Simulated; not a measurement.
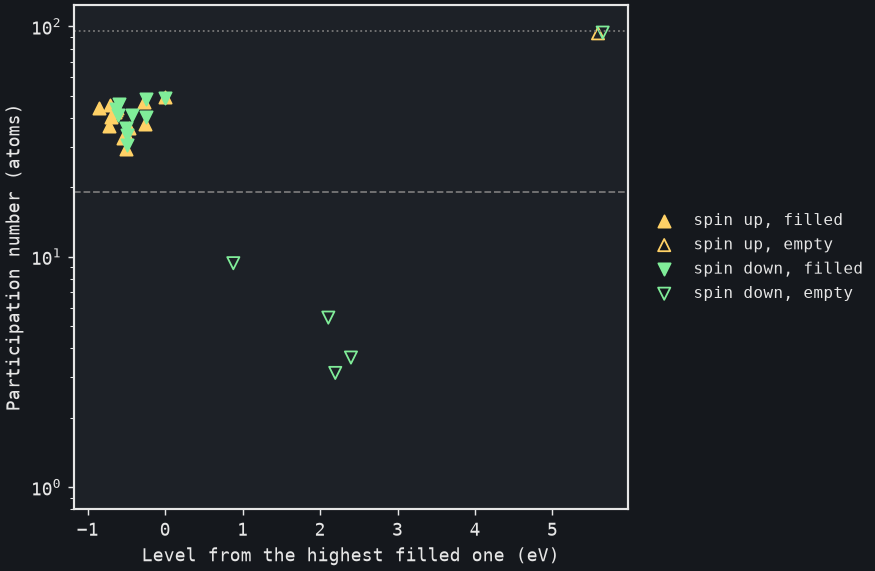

Levels near the gap of a 95-atom cell against the number of atoms over which each spreads (dotted: all atoms; dashed: a fifth of them). Host AlN with a vacancy of Al.

Calculation on Al$_{47}$N$_{48}$ (defect cell), 95 atoms in the cell, cell charge +1 e.

Method: DFT, HSE06, PAW, plane waves, one k point, Γ, 420 eV cutoff.

Which of these levels are localised (under the dashed line)?

Answer. 4 of the 30 levels shown spread over less than a fifth of the cell: 0.88 eV (spin down, empty, over about 9 atoms, mostly N), 2.11 eV (spin down, empty, over about 5 atoms, mostly N), 2.20 eV (spin down, empty, over about 3 atoms, mostly N) and 2.40 eV (spin down, empty, over about 4 atoms, mostly N).

How far apart are the highest filled and the lowest empty level?

Answer. The lowest empty level lies 0.88 eV above the highest filled one.

What is the spin state?

Answer. The cell's moment is 4.0 μB.

One k point in a finite cell, so levels carry errors of tenths of an eV.

A run of the HSE06 single point behind this (95 atoms in its input) took 46 s of wall time on one NVIDIA GB300 GPU, with 8 threads of Arm Neoverse V2. The host was shared, so the time is rough. The program was a development build.
